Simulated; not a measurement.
**Honeycomb CdO monolayer in a perpendicular field**

Aim: how the honeycomb CdO monolayer screens a field along its normal, and what the field does to its bands. A positive field points along +c.

Program: an electronic-structure code. Level of theory: plane-wave DFT, PBE-D3(BJ), built-in PAW. Results are calculated unless marked as measured.

## Step 1: The starting structure

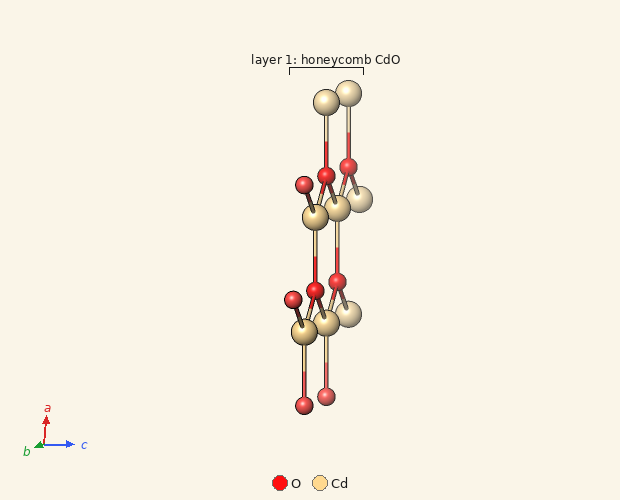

The cell as given, from the side, with the c axis across the page (oxygen red, cadmium orange). 2×2×1 cells are drawn. Some periodic images of atoms are drawn too.

The cell holds 2 atoms: 1 O and 1 Cd. Its edges and angles: a = 3.680 Å, b = 3.680 Å, c = 31.000 Å, α = 90.0°, β = 90.0°, γ = 120.0°. Vacuum lies along c.

## Step 2: Relaxation

The starting cell is a guess, so the in-plane lattice and the atoms are relaxed first, with the slab cut off from its images along the normal.

input.yaml

```yaml
crystal:
  lattice:
    - [3.68, 0.0, 0.0]
    - [-1.84, 3.1869734859, 0.0]
    - [0.0, 0.0, 31.0]
  atoms:
    - { symbol: O, position: [0.6666666667, 0.3333333333, 0.5] }
    - { symbol: Cd, position: [0.3333333333, 0.6666666667, 0.5] }
  periodic: [true, true, false]
kpoints:
  mp_grid: { grid: [12, 12, 1] }
hamiltonian:
  xc: pbe
  dispersion: d3bj
scf:
  occupations: { method: fermi_dirac, width: 0.05 }
  convergence: { dr2_threshold: 1.0e-09 }
relax:
  f_tol: 0.004
  max_steps: 90
  cell: {}
output:
  write_potential: true
  write_density: true
  volumetric_format: npy
```

Run with:

```
$ dft run input.yaml --threads 2 --pin off --max-ram 3072MiB --backend cpu --events-out ev --progress --plain --runs-dir out
```

Numbers of over 12 decimals in the logs are rounded to 6 here.

The program printed:

```text
Warning: relax.cell: scf.convergence.dr2_threshold = 1e-9 eV is looser than the 2e-10 eV advised for a relaxation that steers and ends on the stress (1e-10 eV for each atom of the cell: 2). What an SCF threshold leaves in a stress goes as its square root, and in the free energy as the threshold itself, and one threshold admits the most on a small cell: [figures from the program's tests cut] Set scf.convergence.dr2_threshold to 2e-10 eV or tighter. The threshold is an SCF's pass mark: one that does not reach it within its budget of iterations ends unconverged, or closes short of it on a stop that the run arms, and scf.convergence.dr2_threshold's page says what that costs each kind of run
Engine: dft, aarch64-unknown-linux-gnu
Pseudopotentials: kind: paw
Pseudopotential: O, paw, valence charge 6, recommended cutoff 420 eV (normal), O.paw
Pseudopotential: Cd, paw, valence charge 20, recommended cutoff 420 eV (normal), Cd.paw
Functional definition: PBE
  parameter kappa = 0.804
  parameter beta = 0.066725
  exchange = pbe_x(kappa = kappa, mu = beta*pi^2/3)
  correlation = pbe_c(beta = beta)
Crystal: 2 atoms, lattice volume = 363.570 Å³
Basis set: ecut = 420 eV, 7087 PW (Γ), exchange–correlation on 50×50×432 points (8 copies of the dense FFT grid, shifted against one another)
Bands: 17, of which v1, the nominal top of the filled ones, is band 13 counted from 1 (12 counted from 0)
Symmetry: 12 space group operations
Space group: P-6m2 (ITA 187), of the structure as read, at distance tolerance 7.1e-5 Å
k-points: 19 of 144 (time reversal used)
Non-local potential: O, projectors of the file, l = 0: 2, l = 1: 2, l = 2: 1
Non-local potential: Cd, projectors of the file, l = 0: 3, l = 1: 2, l = 2: 2, l = 3: 1
PAW form: soft (Blöchl's): semilocal exchange-correlation on the pseudo side does not see the compensation charge
PAW one-centre angular grid: O, 110 points (default); XC on 64 Gauss nodes
PAW one-centre angular grid: Cd, 590 points (default); XC on 64 Gauss nodes
Initial density: superposition of atomic densities (neutral atoms: chi_scale 0, normalization atom), corrected by the library's trained network
Initial wavefunctions: pseudopotential atomic-orbital guess
Functional: x = pbe(κ = 0.804, μ = 0.219515), c = pbe(β = 0.066725)
SCF iter   1: F=—  HF=-8821.077970 eV  |F-HF|=—  |Δ(HF+E_count)|=         —  Δρ=1.47e-3  dr2=4.11e-3  ethr=1.77e-3  ⟨swp⟩=8.1  Hψ=2036  notcnv=0
preconditioner: auto → none  [insulator: Δε(μ)=0.768 eV  Ē_g=11.599 eV  σ=0.050 eV  W_gap=1.00  n_scr=16 (ndim 8)  ℏωp=8.3 eV  f_vac=0.868  D(μ)=0.00/eV (n_scr^D=0)  ε∞_Penn≈1.5]
SCF iter   2: F=—  HF=-8821.078348 eV  |F-HF|=—  |Δ(HF+E_count)|=   3.78e-4  Δρ=5.63e-4  dr2=5.98e-4  ethr=1.58e-5  ⟨swp⟩=3.6  Hψ=898  notcnv=0
SCF iter   3: F=—  HF=-8821.078922 eV  |F-HF|=—  |Δ(HF+E_count)|=   5.73e-4  Δρ=3.41e-4  dr2=4.02e-4  ethr=2.30e-6  ⟨swp⟩=3.5  Hψ=662  notcnv=0
SCF iter   4: F=—  HF=-8821.078907 eV  |F-HF|=—  |Δ(HF+E_count)|=   1.47e-5  Δρ=1.10e-4  dr2=4.59e-5  ethr=1.55e-6  ⟨swp⟩=2.7  Hψ=574  notcnv=0
SCF iter   5: F=—  HF=-8821.078943 eV  |F-HF|=—  |Δ(HF+E_count)|=   3.64e-5  Δρ=2.47e-5  dr2=1.30e-6  ethr=1.77e-7  ⟨swp⟩=3.4  Hψ=655  notcnv=0
SCF iter   6: F=—  HF=-8821.079008 eV  |F-HF|=—  |Δ(HF+E_count)|=   6.45e-5  Δρ=1.93e-5  dr2=9.61e-7  ethr=5.00e-9  ⟨swp⟩=2.8  Hψ=688  notcnv=0
SCF iter   7: F=—  HF=-8821.079008 eV  |F-HF|=—  |Δ(HF+E_count)|=   1.31e-7  Δρ=2.84e-6  dr2=1.99e-8  ethr=3.70e-9  ⟨swp⟩=2.2  Hψ=421  notcnv=0
SCF iter   8: F=-8821.079008 eV  HF=-8821.079008 eV  |F-HF|=5.82e-10  |Δ(HF+E_count)|=   7.49e-9  Δρ=5.84e-7  dr2=7.54e-10  ethr=3.85e-12  ⟨swp⟩=9.1  Hψ=2538  notcnv=0
SCF 1 converged in 8 iterations: F = -8821.079008 eV  dr2 = 7.54e-10
  greatest PAW one-centre occupation: 1.000 electrons in one spin orbital (limit 2), on the Cd atom at site 1 (counted from 0), in its partial waves of l = 0
relax step   1: F+E_penalty+E_count = -8821.07900787 eV  Δ(F+E_penalty+E_count) = +0.000e0 eV  max|allowed force component| = 1.654e-16 eV/Å  Δτ_max = 0.0000 Å  P = -0.670 N/m  Ω = 363.570 Å³  fix = [c, alpha, beta]  reactions: c -0.000 N/m  (8 SCF iters, accepted)
Crystal: 2 atoms, lattice volume = 360.901 Å³
Basis set: ecut = 420 eV, 7015 PW (Γ), exchange–correlation on 50×50×432 points (8 copies of the dense FFT grid, shifted against one another)
Initial density: handed on by an earlier stage of this run
Initial wavefunctions: those handed on with the density
iter 1 solved again at ethr=4.02e-6 eV; its pass at ethr=3.10e-3 eV (dr2=1.05e-3 eV) is discarded
SCF iter   1: F=—  HF=-8821.082206 eV  |F-HF|=—  |Δ(HF+E_count)|=         —  Δρ=4.62e-4  dr2=8.30e-4  ethr=4.02e-6  ⟨swp⟩=3.1  Hψ=1948  notcnv=0
preconditioner: auto → none  [insulator: Δε(μ)=0.827 eV  Ē_g=11.737 eV  σ=0.050 eV  W_gap=1.00  n_scr=16 (ndim 8)  ℏωp=8.3 eV  f_vac=0.865  D(μ)=0.00/eV (n_scr^D=0)  ε∞_Penn≈1.5]
SCF iter   2: F=—  HF=-8821.082241 eV  |F-HF|=—  |Δ(HF+E_count)|=   3.45e-5  Δρ=5.46e-4  dr2=9.90e-4  ethr=3.19e-6  ⟨swp⟩=2.8  Hψ=542  notcnv=0
SCF iter   3: F=—  HF=-8821.082029 eV  |F-HF|=—  |Δ(HF+E_count)|=   2.12e-4  Δρ=6.31e-5  dr2=6.79e-6  ethr=3.19e-6  ⟨swp⟩=2.3  Hψ=464  notcnv=0
SCF iter   4: F=—  HF=-8821.082064 eV  |F-HF|=—  |Δ(HF+E_count)|=   3.54e-5  Δρ=8.52e-6  dr2=1.47e-7  ethr=2.61e-8  ⟨swp⟩=2.9  Hψ=598  notcnv=0
SCF iter   5: F=—  HF=-8821.082133 eV  |F-HF|=—  |Δ(HF+E_count)|=   6.83e-5  Δρ=2.52e-6  dr2=1.24e-8  ethr=5.67e-10  ⟨swp⟩=3.1  Hψ=660  notcnv=0
SCF iter   6: F=—  HF=-8821.082133 eV  |F-HF|=—  |Δ(HF+E_count)|=   8.36e-9  Δρ=7.09e-7  dr2=1.79e-9  ethr=4.76e-11  ⟨swp⟩=2.7  Hψ=572  notcnv=0
SCF iter   7: F=-8821.082133 eV  HF=-8821.082133 eV  |F-HF|=4.91e-11  |Δ(HF+E_count)|=  5.78e-10  Δρ=8.95e-8  dr2=2.07e-11  ethr=3.85e-12  ⟨swp⟩=8.8  Hψ=1907  notcnv=0
SCF 2 converged in 7 iterations: F = -8821.082133 eV  dr2 = 2.07e-11
relax step   2: F+E_penalty+E_count = -8821.08213257 eV  Δ(F+E_penalty+E_count) = -3.125e-3 eV  max|allowed force component| = 1.434e-16 eV/Å  Δτ_max = 0.0000 Å  P = -0.260 N/m  Ω = 360.901 Å³  energy of the carried Pulay correction = +6.152e-4 eV  fix = [c, alpha, beta]  reactions: c -0.000 N/m  (7 SCF iters, accepted)
Crystal: 2 atoms, lattice volume = 359.221 Å³
Basis set: ecut = 420 eV, 6895 PW (Γ), exchange–correlation on 50×50×432 points (8 copies of the dense FFT grid, shifted against one another)
iter 1 solved again at ethr=1.63e-6 eV; its pass at ethr=3.10e-3 eV (dr2=4.24e-4 eV) is discarded
SCF iter   1: F=—  HF=-8821.082948 eV  |F-HF|=—  |Δ(HF+E_count)|=         —  Δρ=2.96e-4  dr2=3.37e-4  ethr=1.63e-6  ⟨swp⟩=3.1  Hψ=1925  notcnv=0
preconditioner: auto → none  [insulator: Δε(μ)=0.818 eV  Ē_g=11.748 eV  σ=0.050 eV  W_gap=1.00  n_scr=16 (ndim 8)  ℏωp=8.3 eV  f_vac=0.865  D(μ)=0.00/eV (n_scr^D=0)  ε∞_Penn≈1.5]
SCF iter   2: F=—  HF=-8821.082974 eV  |F-HF|=—  |Δ(HF+E_count)|=   2.58e-5  Δρ=3.49e-4  dr2=4.00e-4  ethr=1.30e-6  ⟨swp⟩=2.3  Hψ=504  notcnv=0
SCF iter   3: F=—  HF=-8821.082886 eV  |F-HF|=—  |Δ(HF+E_count)|=   8.83e-5  Δρ=3.85e-5  dr2=2.38e-6  ethr=1.30e-6  ⟨swp⟩=2.3  Hψ=459  notcnv=0
SCF iter   4: F=—  HF=-8821.082951 eV  |F-HF|=—  |Δ(HF+E_count)|=   6.54e-5  Δρ=9.02e-6  dr2=1.92e-7  ethr=9.17e-9  ⟨swp⟩=3.0  Hψ=619  notcnv=0
SCF iter   5: F=—  HF=-8821.082951 eV  |F-HF|=—  |Δ(HF+E_count)|=  7.60e-10  Δρ=1.71e-6  dr2=4.89e-9  ethr=7.37e-10  ⟨swp⟩=3.1  Hψ=596  notcnv=0
SCF iter   6: F=-8821.082951 eV  HF=-8821.082951 eV  |F-HF|=5.71e-10  |Δ(HF+E_count)|=   4.71e-9  Δρ=5.47e-7  dr2=7.65e-10  ethr=3.85e-12  ⟨swp⟩=10.1  Hψ=2104  notcnv=0
SCF 3 converged in 6 iterations: F = -8821.082951 eV  dr2 = 7.65e-10
relax step   3: F+E_penalty+E_count = -8821.08295120 eV  Δ(F+E_penalty+E_count) = -8.186e-4 eV  max|allowed force component| = 8.211e-17 eV/Å  Δτ_max = 0.0000 Å  P = +0.008 N/m  Ω = 359.221 Å³  energy of the carried Pulay correction = +1.005e-3 eV  fix = [c, alpha, beta]  reactions: c +0.000 N/m  (6 SCF iters, accepted)
Initial wavefunctions: pseudopotential atomic-orbital guess (no wavefunctions were taken with the density)
iter 1 solved again at ethr=8.51e-7 eV; its pass at ethr=3.10e-3 eV (dr2=2.21e-4 eV) is discarded
SCF iter   1: F=—  HF=-8821.081915 eV  |F-HF|=—  |Δ(HF+E_count)|=         —  Δρ=2.58e-5  dr2=3.89e-7  ethr=8.51e-7  ⟨swp⟩=4.8  Hψ=3268  notcnv=0
eigensolver tolerance schedule: the retry pair's looser diagonalisation over-reported the residual by 568.47 of it (diagonalisation noise at 0.19 of the residual, at the tolerance the schedule requests for it); recorded, not acted on — ethr = c·dr2/N_el stays at c = 1.0e-1
preconditioner: auto → none  [insulator: Δε(μ)=0.805 eV  Ē_g=11.737 eV  σ=0.050 eV  W_gap=1.00  n_scr=16 (ndim 8)  ℏωp=8.3 eV  f_vac=0.865  D(μ)=0.00/eV (n_scr^D=0)  ε∞_Penn≈1.5]
SCF iter   2: F=—  HF=-8821.082003 eV  |F-HF|=—  |Δ(HF+E_count)|=   8.84e-5  Δρ=1.34e-5  dr2=2.77e-7  ethr=1.50e-9  ⟨swp⟩=3.5  Hψ=743  notcnv=0
SCF iter   3: F=—  HF=-8821.082003 eV  |F-HF|=—  |Δ(HF+E_count)|=   1.09e-7  Δρ=9.22e-6  dr2=1.43e-7  ethr=1.07e-9  ⟨swp⟩=2.0  Hψ=494  notcnv=0
SCF iter   4: F=—  HF=-8821.082004 eV  |F-HF|=—  |Δ(HF+E_count)|=   2.60e-8  Δρ=1.94e-6  dr2=5.38e-9  ethr=5.50e-10  ⟨swp⟩=2.8  Hψ=545  notcnv=0
SCF iter   5: F=-8821.082004 eV  HF=-8821.082004 eV  |F-HF|=4.44e-10  |Δ(HF+E_count)|=   2.28e-9  Δρ=5.95e-7  dr2=3.17e-10  ethr=3.85e-12  ⟨swp⟩=11.2  Hψ=2624  notcnv=0
SCF 4 converged in 5 iterations: F = -8821.082004 eV  dr2 = 3.17e-10
relax step   4: F+E_penalty+E_count = -8821.08200351 eV  Δ(F+E_penalty+E_count) = +9.477e-4 eV  max|allowed force component| = 8.442e-17 eV/Å  Δτ_max = 0.0000 Å  P = -0.007 N/m  Ω = 359.221 Å³  fix = [c, alpha, beta]  reactions: c -0.000 N/m  stress off target by 6.68e-3 N/m on what of the cell is left free  SCF on the basis re-selected at this cell (its energy is not comparable with the rows above)  (5 SCF iters)
basis re-selected at this cell: Δ(F+E_penalty+E_count) = +9.477e-4 eV, ΔP = -0.015 N/m vs the last step (what re-selecting the basis moved, of the pressure what is left beyond the Pulay correction that the steps carried, after the strain that the cell walked since its last selection, with what the two solves' SCF thresholds leave and, on support functions, any second-order correction that the steps lacked; it is no m [...]
WARN: The output density's exchange-correlation potential varies sharply where the density is thin. Do not read a vacuum level from v_tot or v_xc, or from such a field of the output density. On a cell that repeats whose density bears no net charge and no dipole along the vacuum's axis use v_es (v_loc + v_h of the components); under efield.dipole_correction with no amplitude use v_es + v_field, which holds any externa [...]
SCF converged after 5 iterations
Free energy (F): -8821.082004 eV
Harris-Foulkes:  -8821.082004 eV  (|F-HF|=4.44e-10)
Internal energy: -8821.081997 eV  (E = F + TS)
E sigma→0 (E₀):  -8821.082000 eV
Entropy (-TS):   -0.000007 eV (-0.003 meV/atom)
Fermi energy:    -4.594701 eV
--- Per-component energies (eV) ---
  E_band       = -811.209335
  E_kinetic    = 677.834604
  E_local      = -41716.504235  (includes V_loc(G=0)·N_el)
  E_nonlocal   = 82.959796
  E_hartree    = 20517.653432
  E_xc         = -249.088753
  E_vxc        = -313.755890  (∫ρ·V_xc dr)
  E_paw        = -4242.061084  (= ΣΔE_a)
  E_vpaw       = -577.052963  (= ΣTr[D̂ρ^β])
  E_aug_tail   = 0.002406  (compensation charges beyond the density's cutoff)
  E_ewald      = 16108.300922
  E_disp       = -0.179084  (pairwise vdW)
  E_smearing   = -0.000007  (= −TS)
  E_closure    = -0.000000  (closes the sum)
  Σ components = -8821.082004   (vs F -8821.082004, Δ=0.00e0)
--- Forces (eV/Å), atoms counted from 1 ---
  atom   1  O     -0.00000000     0.00000000    -0.00000000
  atom   2  Cd     0.00000000    -0.00000000    -0.00000000
  max |Σ_I F_I| component: 1.27e-16 eV/Å
--- 2D stress c σ (N/m, compression-positive) ---
       -0.006680      -0.000000       0.000000
        0.000000      -0.006680       0.000000
        0.000000       0.000000      -0.000000
  P = ½ c Tr σ = -0.0067 N/m
--- Band table (eV; the first three rows and the last of 19) ---
  k-point 0: bands = [... 9 lower, -11.4433, -6.8104, -5.0224, -5.0224, -4.2178, -0.9587, -0.0972, 0.2055]
  k-point 1: bands = [... 9 lower, -11.4278, -6.7368, -5.4641, -5.1265, -3.7853, -0.8957, 0.0119, 0.3052]
  k-point 2: bands = [... 9 lower, -11.3867, -6.5356, -6.1901, -5.4099, -3.0746, -0.7107, 0.3369, 0.6048]
  k-point 18: bands = [... 9 lower, -10.8025, -8.2700, -7.8754, -5.5749, 0.8326, 1.0906, 2.5277, 3.2683]
  the weakly bound empty levels are not read free of the cell's end (no_gap_told)
--- Relaxed structure (3 steps of the walk, 3 accepted, 1 SCFs on fresh bases) ---
  F+E_penalty+E_count = -8821.08200351 eV   max|allowed force component| = 8.442e-17 eV/Å   (the final SCF, on the basis selected at the relaxed cell)
  cell:  # Å, volume = 359.2212 Å³
    - [3.657925, 0, 0]
    - [-1.828963, 3.167856, 0]
    - [0, 0, 31.0]
  atoms:
    - { symbol: O, position: [0.666667, 0.333333, 0.500000] }
    - { symbol: Cd, position: [0.333333, 0.666667, 0.500000] }
```

The job ended after 19 s (2 threads of Arm Neoverse V1, shared host; peak memory 0.53 GiB).

The steps of the relaxation:

```tsv
step	energy less that of the first step (eV)	largest force component (eV/Å)	volume (Å³)
1	0.0000	0.0000	363.57
2	-0.0031	0.0000	360.90
3	-0.0039	0.0000	359.22
4*	-0.0030	0.0000	359.22
```

Relaxation steps marked * repeat the geometry before them on a plane-wave basis chosen anew for their cell, so energy and pressure can jump there.

The run keeps the 12 symmetry operations that it works with, so distortions that break them were not tested.

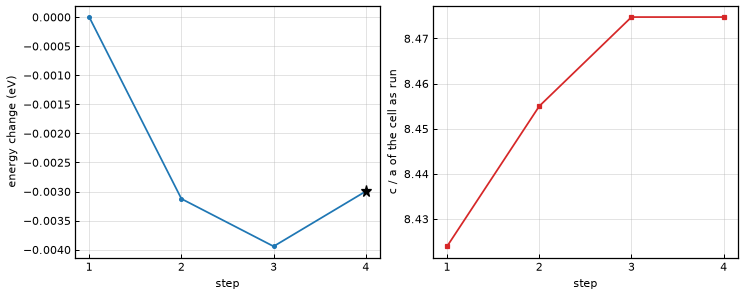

Energy and cell shape along the relaxation. Stars mark steps on a basis chosen anew.

```tsv
cell as run	before	after	change
a (Å)	3.680	3.658	-0.6 %
b (Å)	3.680	3.658	-0.6 %
```

Final coordinates:

```cif
data_structure
_symmetry_space_group_name_H-M 'P 1'
_symmetry_Int_Tables_number 1
_cell_length_a 3.6579
_cell_length_b 3.6579
_cell_length_c 31.0000
_cell_angle_alpha 90.000
_cell_angle_beta 90.000
_cell_angle_gamma 120.000
_cell_volume 359.22
loop_
_atom_site_label
_atom_site_type_symbol
_atom_site_fract_x
_atom_site_fract_y
_atom_site_fract_z
_atom_site_occupancy
O1 O 0.66667 0.33333 0.50000 1
Cd2 Cd 0.33333 0.66667 0.50000 1
```

The lattice constant a goes from 3.680 to 3.658 Å.

[end of part 1 of 2]

[Logs are printed without paths, hosts, clocks, repeated set-up lines and the standing remarks that a program may print on its own settings, such as how far it seeks lower states.]

[Hosts, paths, dates, database ids (printed as entryN), source tags and the programs' standing remarks are cut or masked in the printed files.]

[Maps of the electrostatic potential energy from the program leave out the sawtooth potential of an applied field or a dipole correction, so their vacuum need not be flat; planar profiles and work functions include it.]
